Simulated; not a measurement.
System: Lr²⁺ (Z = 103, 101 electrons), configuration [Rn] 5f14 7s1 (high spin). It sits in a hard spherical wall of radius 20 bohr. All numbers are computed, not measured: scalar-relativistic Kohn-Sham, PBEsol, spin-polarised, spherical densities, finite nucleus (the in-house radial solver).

Wanted: the radial spin density.

The curve integrates to 1 unpaired electron, held by 7s (+1). Its largest value, 0.495 electrons/bohr, lies near r = 2.6 bohr. Regions of the opposite sign hold 0.0082 electrons in all, from the polarisation of filled shells.

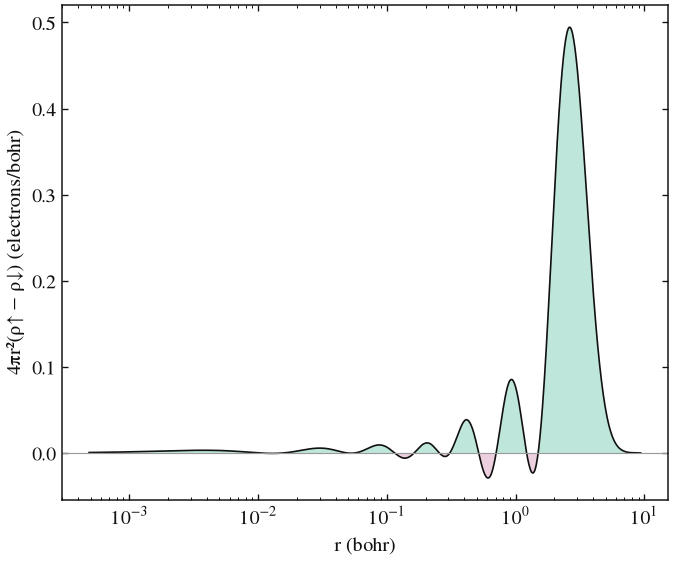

The run behind this took 0.36 s (wall time) on one thread (processor not recorded).
